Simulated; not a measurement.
**GaPt: geometry relaxation (part 1 of 2)**

System: GaPt (Fm-3m, 2 atoms in the cell).
Method: DFT PBE, scalar-relativistic, plane waves, PAW, no spin polarisation.

The structure was made by a generator, so it may or may not be a known phase. Figures and captions count atoms from 1; the log counts them from 0 in places.

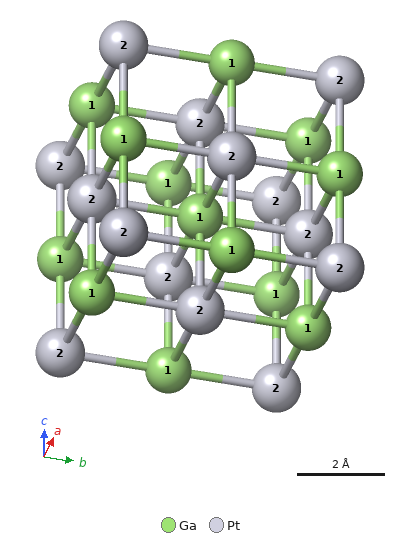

The structure as given in the input (ball-and-stick view of the cell 4 times as large as that of the calculation, set on its symmetry axes, seen at an oblique angle; atoms are numbered from 1 in the order of the input). An atom can appear more than once, as a periodic image. Near neighbours in the periodic cell (some may lie outside the picture): Ga has 6 Pt at 2.61 Å; Pt has 6 Ga at 2.61 Å.

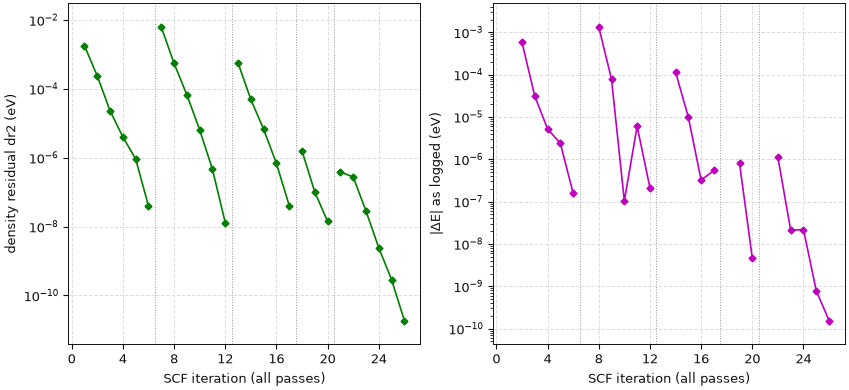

Convergence of the self-consistent field: density residual dr2 and size of the energy change against the SCF iteration. The dotted lines part the SCF passes of the relaxation: geometry steps, rejected trials and re-solves on a re-selected basis. The 5 passes take 3 to 6 iterations each, 26 in all.

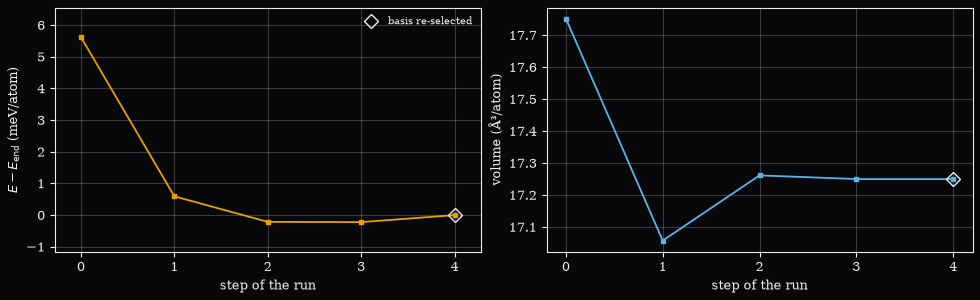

Progress of the relaxation, step by step (the first geometry is step 0 here and step 1 in the log).

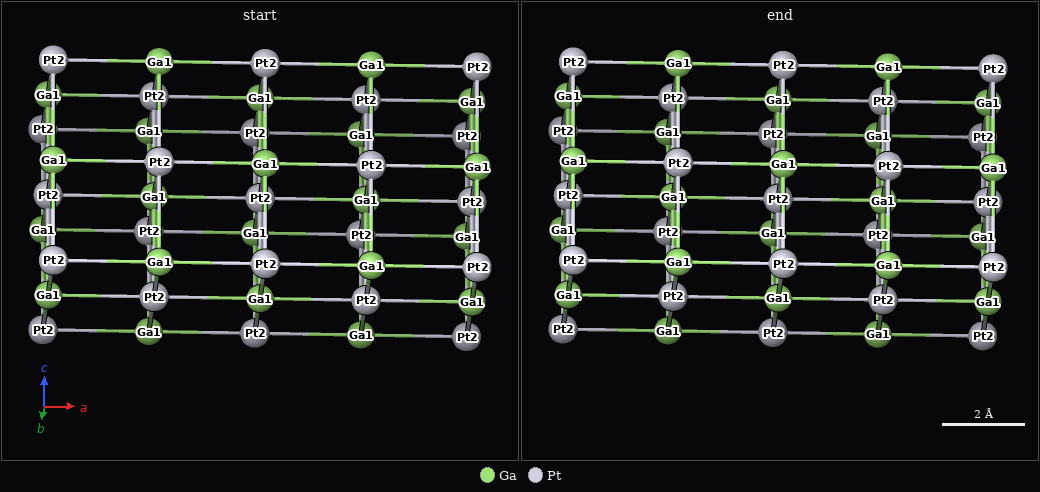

Before (left) and after (right) the relaxation, at one scale (ball-and-stick view of the cell 4 times as large as that of the calculation, set on its symmetry axes, repeated 2 × 1 × 1, seen at an oblique angle). The energy falls by 5.8 meV per atom in 3 geometry steps. All forces vanish by symmetry, so only the cell relaxes. The pressure goes from −3.49 to 0.01 GPa. No atom moves by more than 0.005 Å relative to the cell. Cell: a = b = c 5.217 → 5.168 Å (−1.0 %). Volume −2.8 %. Among the contacts that change: Ga1–Pt2 2.609 → 2.584 Å. The space group stays Fm-3m (No. 225). A last SCF at the same geometry on a re-selected plane-wave basis shifts the energy by +0.2 meV per atom. (Atoms are counted from 1 in the order of the input.)

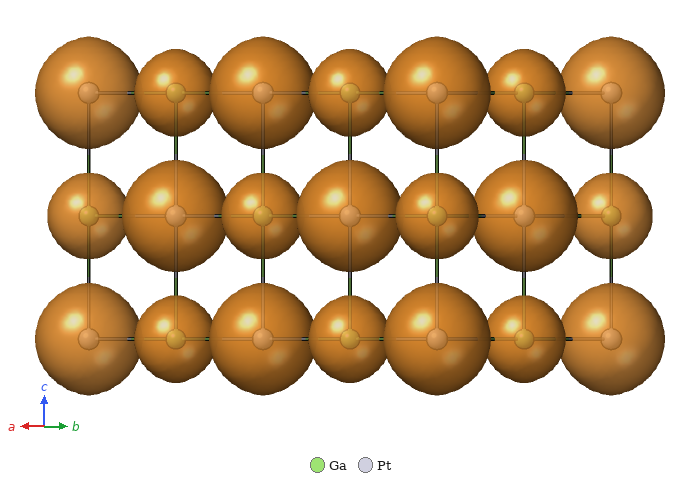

Isosurface of the valence pseudo-density at 0.5 e/Å³ (orange), seen along [110]. Sticks mark near contacts. The outline is the cell set on symmetry axes. At this value the density breaks into separate islands; it holds about 80 % of the electrons treated as valence (semicore included). It is pinched off along the Ga–Pt (2.58 Å) contacts. On the grid the lowest density along these lines, outside the cores, is 0.37 e/Å³ (Ga–Pt, 2.58 Å). Core electrons are frozen (PAW), so the fields are smoothed inside the atomic spheres.

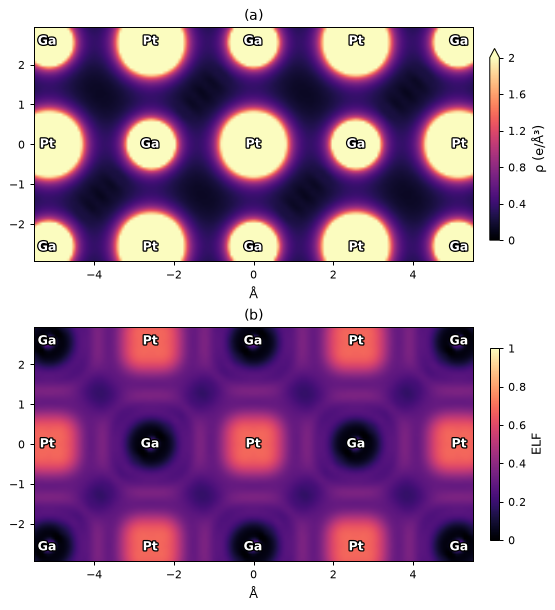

(a) valence pseudo-density; (b) electron localisation function on the (010) plane of the conventional cell. Atoms in the plane: Ga and Pt. Ga–Pt (2.58 Å): ρ is about 0.4 e/Å³ halfway; the ELF is about 0.35 at the midpoint; no localised pair between them. Away from the nuclei the density in this plane falls to 0.12 e/Å³ at its lowest. The strong features right at Pt lie inside the PAW spheres (semicore, d or f shells) and say nothing about bonding.

The input and output of the run follow.

**The input**
```yaml
crystal:
  lattice:
    - [0.0, 2.60864552, 2.60864552]
    - [2.60864552, 0.0, 2.60864552]
    - [2.60864552, 2.60864552, 0.0]
  atoms:
    - { symbol: Ga, position: [0.5, 0.5, 0.5] }
    - { symbol: Pt, position: [0.0, 0.0, 0.0] }
basis:
  ecutwfc: 420
kpoints:
  mp_grid: { grid: [18, 18, 18] }
hamiltonian:
  xc: pbe
scf:
  occupations: { method: gaussian, width: 0.1 }
output:
  forces: true
  stress: true
  eigenvalues: true
  write_density: true
  write_potential: true
  elf: true
  volumetric_format: npy
relax:
  adjacent_minimum: "off"
  f_tol: 0.01
  max_steps: 80
  cell: { stress_tol: 0.05 }
```

Command:
```bash
dft run input.yaml --threads 1 --pin off --max-ram 2560MiB --backend cpu --events-out ev --progress --plain --runs-dir out
```

**Log**
```
Engine: dft, x86_64-unknown-linux-gnu
Pseudopotentials: kind: paw
Pseudopotential: Ga, paw, valence charge 13, recommended cutoff 420 eV (normal), Ga.paw
Pseudopotential: Pt, paw, valence charge 18, recommended cutoff 420 eV (normal), Pt.paw
Functional definition: PBE
  parameter kappa = 0.804
  parameter beta = 0.06672455060314922
  exchange = pbe_x(kappa = kappa, mu = beta*pi^2/3)
  correlation = pbe_c(beta = beta)
Crystal: 2 atoms, lattice volume = 35.504 Å³
Basis set: ecut = 420 eV, 725 PW (Γ), exchange–correlation on 50×50×50 points (8 copies of the dense FFT grid, shifted against one another)
Bands: 20, of which v1, the nominal top of the filled ones, is band 16 counted from 1 (15 counted from 0)
Symmetry: 48 space group operations
Space group: Fm-3m (ITA 225), of the structure as read, at distance tolerance 3.3e-5 Å
k-points: 195 of 5832
Non-local potential: Ga, projectors of the file, l = 0: 2, l = 1: 2, l = 2: 3, l = 3: 1
Non-local potential: Pt, projectors of the file, l = 0: 3, l = 1: 2, l = 2: 2, l = 3: 1
PAW form: soft (Blöchl's): semilocal exchange-correlation on the pseudo side does not see the compensation charge
PAW one-centre angular grid: Ga, 590 points (default); XC on 64 Gauss nodes
PAW one-centre angular grid: Pt, 590 points (default); XC on 64 Gauss nodes
Initial density: superposition of atomic densities (neutral atoms: chi_scale 0, normalization atom), corrected by the library's trained network
Initial wavefunctions: pseudopotential atomic-orbital guess
Functional: x = pbe(κ = 0.804, μ = 0.2195149727645171), c = pbe(β = 0.06672455060314922)
SCF iter   1: F=—  HF=-16306.743936 eV  |F-HF|=—  |Δ(HF+E_count)|=         —  Δρ=2.36e-3  dr2=1.80e-3  ethr=1.77e-3  ⟨swp⟩=5.2  Hψ=16349  notcnv=0
preconditioner: auto → Kerker (q_TF=auto, 2.667 Å⁻¹)  [metal: Δε(μ)=0.009 eV  Ē_g=14.243 eV  σ=0.100 eV  W_gap=0.05  n_scr=14 (ndim 8)  ℏωp=29.9 eV  f_vac=0.000  D(μ)=0.89/eV (n_scr^D=8)]
SCF iter   2: F=—  HF=-16306.744524 eV  |F-HF|=—  |Δ(HF+E_count)|=   5.88e-4  Δρ=1.20e-3  dr2=2.38e-4  ethr=5.80e-6  ⟨swp⟩=2.0  Hψ=6847  notcnv=0
SCF iter   3: F=—  HF=-16306.744555 eV  |F-HF|=—  |Δ(HF+E_count)|=   3.14e-5  Δρ=3.63e-4  dr2=2.33e-5  ethr=7.69e-7  ⟨swp⟩=2.4  Hψ=5910  notcnv=0
SCF iter   4: F=—  HF=-16306.744560 eV  |F-HF|=—  |Δ(HF+E_count)|=   5.24e-6  Δρ=1.30e-4  dr2=4.02e-6  ethr=7.53e-8  ⟨swp⟩=2.3  Hψ=6077  notcnv=0
SCF iter   5: F=—  HF=-16306.744558 eV  |F-HF|=—  |Δ(HF+E_count)|=   2.40e-6  Δρ=5.35e-5  dr2=9.29e-7  ethr=1.30e-8  ⟨swp⟩=2.2  Hψ=5536  notcnv=0
SCF iter   6: F=-16306.744558 eV  HF=-16306.744558 eV  |F-HF|=9.79e-10  |Δ(HF+E_count)|=   1.60e-7  Δρ=1.04e-5  dr2=4.03e-8  ethr=3.23e-10  ⟨swp⟩=6.9  Hψ=23770  notcnv=0
SCF 1 converged in 6 iterations: F = -16306.744558 eV  dr2 = 4.03e-8
  greatest PAW one-centre occupation: 1.000 electrons in one spin orbital (limit 2), on the Pt atom at site 1 (counted from 0), in its partial waves of l = 0
relax step   1: F+E_penalty+E_count = -16306.74455807 eV  Δ(F+E_penalty+E_count) = +0.000e0 eV  max|allowed force component| = 2.222e-29 eV/Å  Δτ_max = 0.0000 Å  P = -3.489 GPa  Ω = 35.504 Å³  (6 SCF iters, dr2 threshold 1.00e-7 eV, accepted)
Crystal: 2 atoms, lattice volume = 34.115 Å³
Basis set: ecut = 420 eV, 645 PW (Γ), exchange–correlation on 50×50×50 points (8 copies of the dense FFT grid, shifted against one another)
Initial density: handed on by an earlier stage of this run
Initial wavefunctions: those handed on with the density
iter 1 solved again at ethr=2.01e-5 eV; its pass at ethr=3.10e-3 eV (dr2=6.23e-3 eV) is discarded
SCF iter   1: F=—  HF=-16306.756042 eV  |F-HF|=—  |Δ(HF+E_count)|=         —  Δρ=3.57e-3  dr2=6.33e-3  ethr=2.01e-5  ⟨swp⟩=1.0  Hψ=20306  notcnv=0
preconditioner: auto → Kerker (q_TF=auto, 2.685 Å⁻¹)  [metal: Δε(μ)=0.011 eV  Ē_g=14.537 eV  σ=0.100 eV  W_gap=0.06  n_scr=14 (ndim 8)  ℏωp=30.5 eV  f_vac=0.000  D(μ)=0.85/eV (n_scr^D=8)]
SCF iter   2: F=—  HF=-16306.754694 eV  |F-HF|=—  |Δ(HF+E_count)|=   1.35e-3  Δρ=1.33e-3  dr2=5.54e-4  ethr=2.01e-5  ⟨swp⟩=2.1  Hψ=4703  notcnv=0
SCF iter   3: F=—  HF=-16306.754616 eV  |F-HF|=—  |Δ(HF+E_count)|=   7.79e-5  Δρ=5.88e-4  dr2=6.80e-5  ethr=1.79e-6  ⟨swp⟩=2.4  Hψ=6108  notcnv=0
SCF iter   4: F=—  HF=-16306.754616 eV  |F-HF|=—  |Δ(HF+E_count)|=   1.04e-7  Δρ=2.02e-4  dr2=6.49e-6  ethr=2.19e-7  ⟨swp⟩=2.7  Hψ=7253  notcnv=0
SCF iter   5: F=—  HF=-16306.754610 eV  |F-HF|=—  |Δ(HF+E_count)|=   6.02e-6  Δρ=4.39e-5  dr2=4.67e-7  ethr=2.09e-8  ⟨swp⟩=2.7  Hψ=7116  notcnv=0
SCF iter   6: F=-16306.754611 eV  HF=-16306.754611 eV  |F-HF|=1.93e-9  |Δ(HF+E_count)|=   2.14e-7  Δρ=8.01e-6  dr2=1.31e-8  ethr=6.45e-10  ⟨swp⟩=8.5  Hψ=25981  notcnv=0
SCF 2 converged in 6 iterations: F = -16306.754611 eV  dr2 = 1.31e-8
relax step   2: F+E_penalty+E_count = -16306.75461051 eV  Δ(F+E_penalty+E_count) = -1.005e-2 eV  max|allowed force component| = 1.196e-29 eV/Å  Δτ_max = 0.0000 Å  P = +1.511 GPa  Ω = 34.115 Å³  energy of the carried Pulay correction = +5.799e-4 eV  (6 SCF iters, dr2 threshold 2.00e-7 eV, accepted)
Crystal: 2 atoms, lattice volume = 34.523 Å³
iter 1 solved again at ethr=1.26e-6 eV; its pass at ethr=3.10e-3 eV (dr2=3.89e-4 eV) is discarded
```

The PBE cell relaxation behind this (2 atoms in its input) took 81 s (wall time) on one thread of Intel Xeon at 2.5 GHz (Skylake/Cascade Lake), with a peak memory of 0.45 GiB. The host was shared, and the program was a development build.
